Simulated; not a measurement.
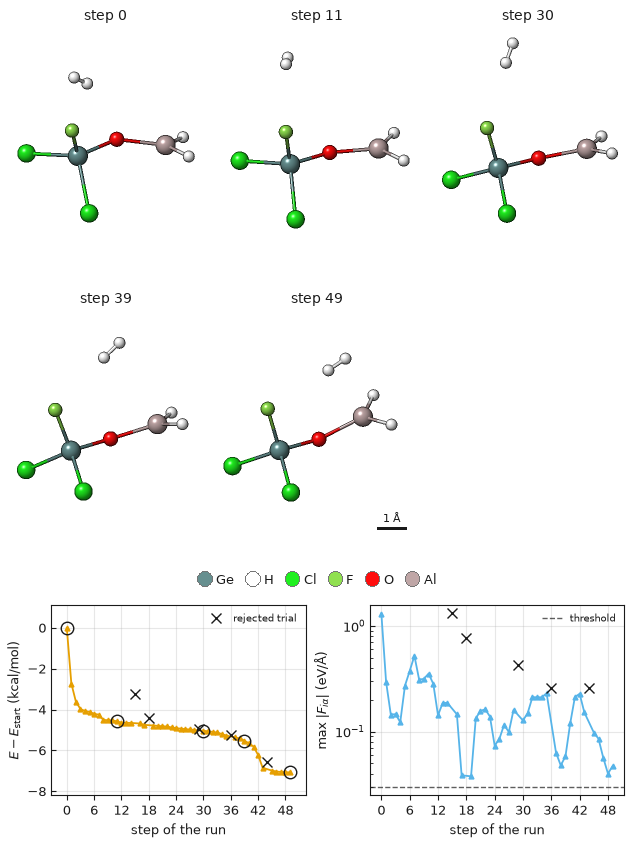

Frames of a relaxation of AlGeH4OCl2F, marked on the history of the run. A ball-and-stick model, seen at a tilt.

The run was meant to prepare an end point of a later path (reaction) calculation, from a guessed geometry; whether the relaxed structure still is that end point isn't judged here.

Method: RKS PBE0/def2-SVP.

Input file:
```yaml
crystal:
  periodic: [false, false, false]
  atoms:
    - { symbol: Ge, position_ang: [0.482242, 0.376319, -0.248463] }
    - { symbol: H, position_ang: [-0.988313, 0.212634, 2.07848] }
    - { symbol: Cl, position_ang: [1.860821, 0.065584, -1.847805] }
    - { symbol: Cl, position_ang: [-1.224715, 1.406664, -0.9531] }
    - { symbol: F, position_ang: [0.004909, -1.190974, 0.271732] }
    - { symbol: O, position_ang: [1.298196, 1.254828, 1.022649] }
    - { symbol: Al, position_ang: [2.869205, 1.475535, 1.710842] }
    - { symbol: H, position_ang: [3.88597, 0.267388, 1.637284] }
    - { symbol: H, position_ang: [3.132055, 2.873211, 2.394272] }
    - { symbol: H, position_ang: [-0.53397, 0.760812, 2.17311] }
basis:
  gaussian: { orbitals: def2-SVP }
hamiltonian:
  xc: pbe0
relax:
  f_tol: 0.03
  max_steps: 50
```

Launched with:
```bash
dft run input.yaml --threads 4 --pin off --max-ram 5120MiB --backend cpu --events-out ev --progress --plain --runs-dir out
```

Q: What happens along the run?

A: The relaxation stopped without meeting its thresholds, so the last structure isn't shown to be converged. It used up its limit of 50 steps. After 44 accepted moves (49 points after the start) the energy has fallen by 7.07 kcal/mol. Largest force component: 1.3 eV/Å at the start, 0.047 eV/Å at the end. The line search rejected the trial steps at points 15, 18, 29, 36, 44 of the run, counted from 0. The atom that moves furthest after the best rigid fit is H10 (1.74 Å). Largest moves by element: H 1.74 Å, Cl 1.08 Å, F 0.93 Å, O 0.69 Å, Al 0.63 Å, Ge 0.53 Å. Some distances before and after: H2–Al7 4.076 → 2.301 Å, Al7–H10 3.508 → 2.285 Å, H2–H10 0.718 → 0.768 Å, Ge1–O6 1.747 → 1.712 Å. Bond angles that change, for instance: F5–Ge1–O6 111.6° → 106.1°, Ge1–O6–Al7 141.1° → 145.9°, Cl3–Ge1–O6 108.5° → 112.8°. Among other motions, groups turn about O6–Al7 by about 70°, Ge1–O6 by about 45°. From step 0 to 11: H10 moves most (0.99 Å), energy −4.58 kcal/mol. From step 11 to 30: H10 moves most (0.92 Å), energy −0.46 kcal/mol. From step 30 to 39: H10 moves most (1.02 Å), energy −0.48 kcal/mol. From step 39 to 49: H10 moves most (0.78 Å), energy −1.55 kcal/mol.

```csv
step,"E − E(0), kcal/mol","largest force component, eV/Å",note
0,0.00,1.3123,
1,-2.72,0.2964,
2,-3.61,0.1450,
3,-3.97,0.1463,
4,-4.07,0.1229,
5,-4.12,0.2723,
6,-4.21,0.3749,
7,-4.25,0.5224,
8,-4.50,0.3111,
9,-4.52,0.3157,
10,-4.52,0.3543,
12,-4.64,0.1428,
14,-4.65,0.1866,
16,-4.68,0.1457,
18,-4.43,0.7725,rejected
20,-4.80,0.1334,
22,-4.83,0.1626,
24,-4.90,0.0737,
26,-4.96,0.1162,
28,-5.00,0.1604,
31,-5.06,0.1501,
33,-5.12,0.2116,
35,-5.27,0.2312,
37,-5.36,0.0630,
39,-5.52,0.0584,
41,-5.81,0.2129,
43,-6.85,0.1518,
45,-6.98,0.0981,
47,-7.05,0.0566,
49,-7.07,0.0473,
```

Limits of the set-up: the start holds two separate molecules, 2.2 Å apart at their closest, whose relative position is a soft coordinate and is computed without a dispersion correction.

The PBE0/def2-SVP relaxation behind this (10 atoms in its input) lasted 3.3 min of wall time on 4 threads of Intel Xeon Platinum 8488C (Sapphire Rapids), with a peak memory of 0.42 GiB. The host was shared with other jobs. The program was a development build.
